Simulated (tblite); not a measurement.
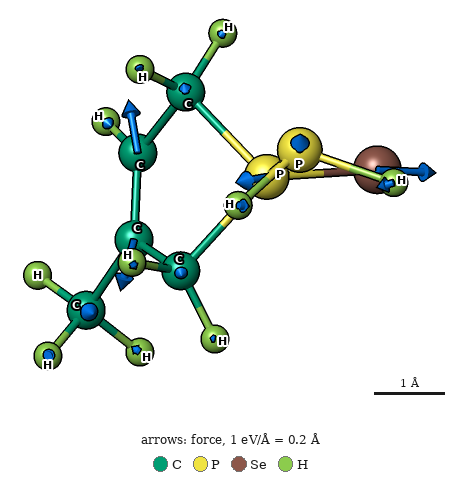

Starting geometry of C₅H₁₀P₂Se with the computed forces as blue arrows. The picture is a ball-and-stick view, seen from a free direction.

Level of theory: GFN2-xTB geometry optimisation, gas phase (tblite). 

Question: What follows when this structure is relaxed?

Answer: It isn't relaxed: the largest force vector, on the Se atom, is 5.16 eV/Å. The final displacements have little in common with the starting forces (cosine between the two patterns 0.11). An H atom moves most after the best rigid fit: 1.87 Å. Largest moves by element: H 1.87 Å, P 0.95 Å, Se 0.90 Å, C 0.44 Å. Some distances before and after: P–Se 1.950 → 2.106 Å, H–P 1.453 → 1.392 Å, P–P 2.136 → 2.195 Å, C–C 1.276 → 1.325 Å. Bond angles that change, for instance: P–P–H 108.1° → 90.8°, H–P–H 107.3° → 92.3°, C–P–Se 105.3° → 115.3°. Among other motions, torsion angles change about C–P by about 40°, C–P by about 30°, C–C by about 25°. The energy falls by 134.6 kJ/mol in 127 geometry steps.

Time and hardware: the GFN2-xTB geometry optimisation behind this (18 atoms in its input) took 2 s of wall time on one thread of Arm Neoverse N1, with a peak memory of 0.18 GiB. The host was shared with other jobs, which can slow a run.
